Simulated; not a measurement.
Consider Rb$_{2}$ZnNiC$_{6}$N$_{6}$.

Rb$_{2}$ZnNiC$_{6}$N$_{6}$, 64 atoms, a = 10.73 Å, b = 10.73 Å, c = 10.73 Å, α = 90.00°, β = 90.00°, γ = 90.00°.

Space group Fm-3m; a structure generated by program, which may or may not match a known phase; spin-polarised.

The calculation used DFT PBE, scalar-relativistic, plane waves, PAW.

What can the converged valence pseudo-density, electron localisation function and spin density tell about the bonding?

Answer. C–N (1.17 Å): ρ at the midpoint is about 3.5 e/Å³; the ELF peaks at about 0.85 between the atoms.
Ni–C (2.05 Å): ρ at the midpoint is about 0.59 e/Å³; the ELF peaks at about 0.95 in the valence shell of C, 0.7 Å from its nucleus, and is about 0.30 at the midpoint.
Zn–N (2.14 Å): ρ at the midpoint is about 0.43 e/Å³; the ELF peaks at about 0.90 in the valence shell of N, 0.7 Å from its nucleus, and is about 0.20 at the midpoint (no shared electron pair shows on this line).
Rb–C (3.85 Å): the density is about 0.02 e/Å³ at the midpoint; the ELF is about 0 at the midpoint: no localised pair shows between them.
The largest spin moments sit on Ni: +1.4 μB (×4) in one cell of 64 atoms: parallel main moments, as they must be, since the calculation's own cell holds one magnetic site. The cell of the calculation (16 atoms) carries 2.0 μB of net spin moment.

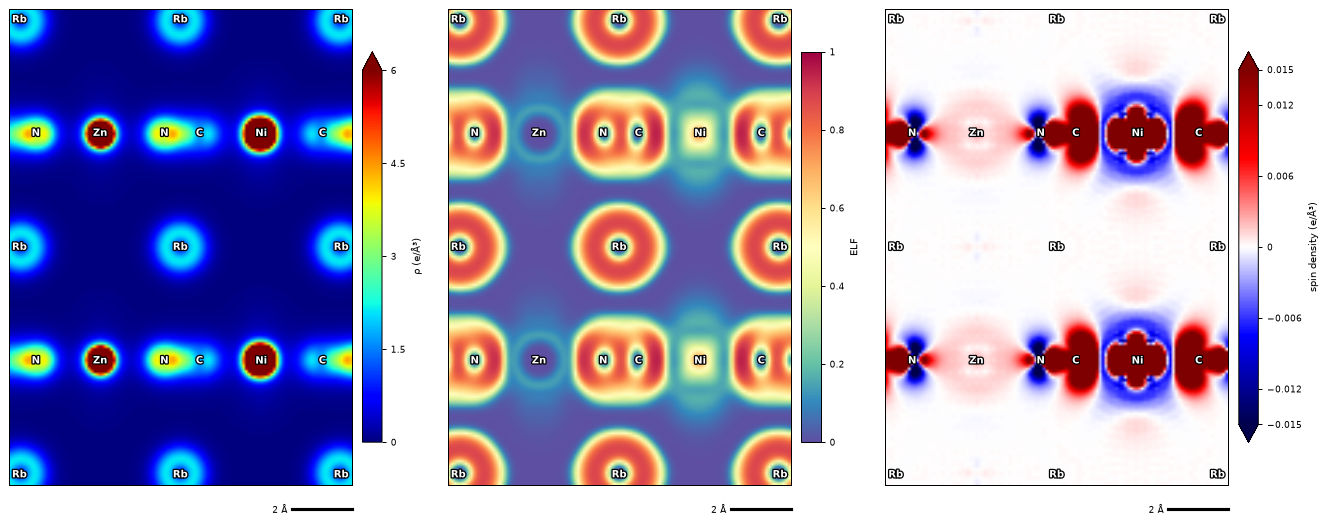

Computed valence pseudo-density, electron localisation function and spin density on the (110) plane of the conventional cell, in this order. 

The density is the valence pseudo-density of a PAW calculation; it isn't the true density close to the nuclei.

Cost: the PBE cell relaxation behind this (16 atoms in its input) took 4.1 min on one thread of Arm Neoverse V1, with a peak memory of 0.98 GiB. Launch command: `dft run input.yaml --threads 1 --pin off --max-ram 2560MiB --backend cpu --events-out ev --progress --plain --runs-dir out`. The host was shared, and the program was a development build.
